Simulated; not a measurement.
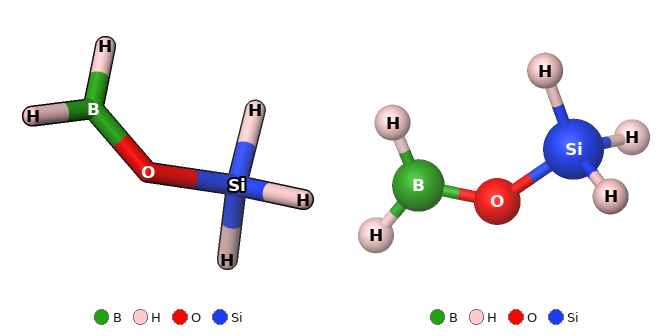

Both panels show the same species.

> What is the molecular formula?

BH5OSi, 8 atoms: 1 boron, 5 hydrogen, 1 oxygen and 1 silicon.

> How many sets of symmetry-equivalent atoms are there?

7: 1 B, 1 H, 1 H, 1 O, 1 Si, 2 H, 1 H.

> How many bonds of each kind are drawn?

3 Si–H, 2 B–H, 1 O–Si, 1 B–O. Sticks follow a distance rule.

> Which point group does it belong to?

Cs.

The parts below concern this one geometry. Atoms keep their numbers from picture to picture. The geometry was computed by an optimisation with PBE0-D4/def2-TZVP.

Shape

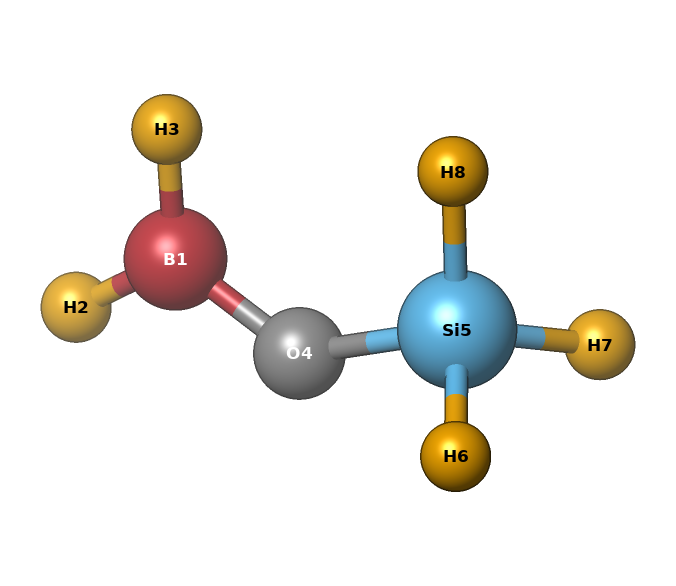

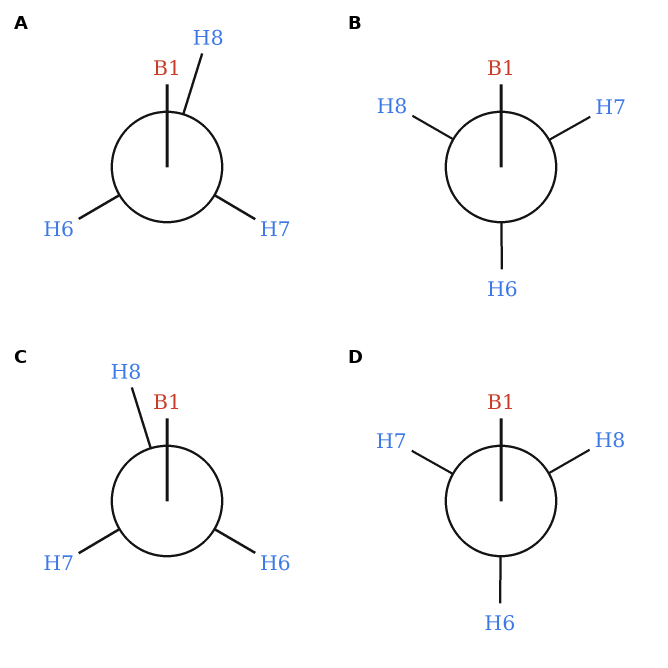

Distant atoms are faded towards the background colour. Bonds that would overlap in a projection are set slightly apart.

> Which Newman projection shows the view along O4–Si5, with O4 in front?

C. The torsion angle B1–O4–Si5–H6 is 121°, anticlinal.

Electronic properties

Method: RKS PBE0-D4/def2-TZVPP.

> What is the HOMO–LUMO gap?

7.84 eV.

> Estimate the HOMO energy (Kohn–Sham orbital).

−8.49 eV.

> Give the dispersion correction at this level.

−9.3 kJ/mol.

Vibrations

Harmonic vibrations computed with RKS PBE0-D4/def2-TZVP at a stationary point of the same level.

> How many vibrational modes are there, and where do they lie?

18 modes: 92, 204, 279, 714, 728, 758, 949, 954, 966, 1021, 1059, 1229, 1396, 2233, 2252, 2253, 2536, 2634 cm⁻¹.

Charges

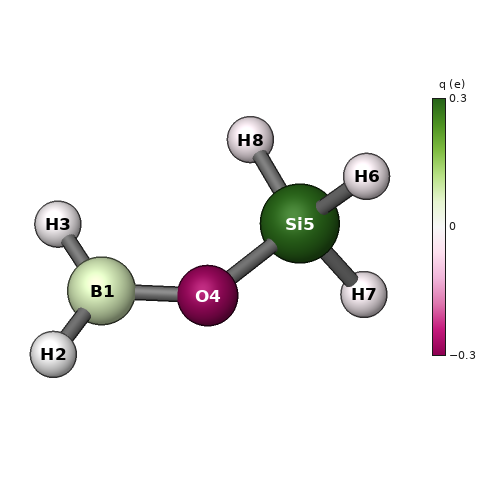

Atoms are coloured by their Mulliken charges. Properties computed with RKS PBE0-D4/def2-TZVP.

> Which atom carries the highest charge (most positive or least negative)?

Si5 (0.29 e).

> And the lowest?

O4 (−0.29 e).

List the Mulliken charges.

| atom | value (e) |
| --- | --- |
| B1 | 0.08 |
| H2 | 0.00 |
| H3 | −0.01 |
| O4 | −0.29 |
| Si5 | 0.29 |
| H6 | −0.02 |
| H7 | −0.02 |
| H8 | −0.03 |

Mulliken values depend strongly on the basis set and can even reverse the polarity of a bond.

Wall times with 8 atoms in the input: PBE0-D4/def2-TZVPP, 0.9 s; PBE0-D4/def2-TZVP relaxation, 7.5 s; PBE0-D4/def2-TZVP vibrational analysis, 25 s. They ran on 4 threads (processor not recorded). The times give a sense of scale, and aren't a controlled comparison. The program was a development build.
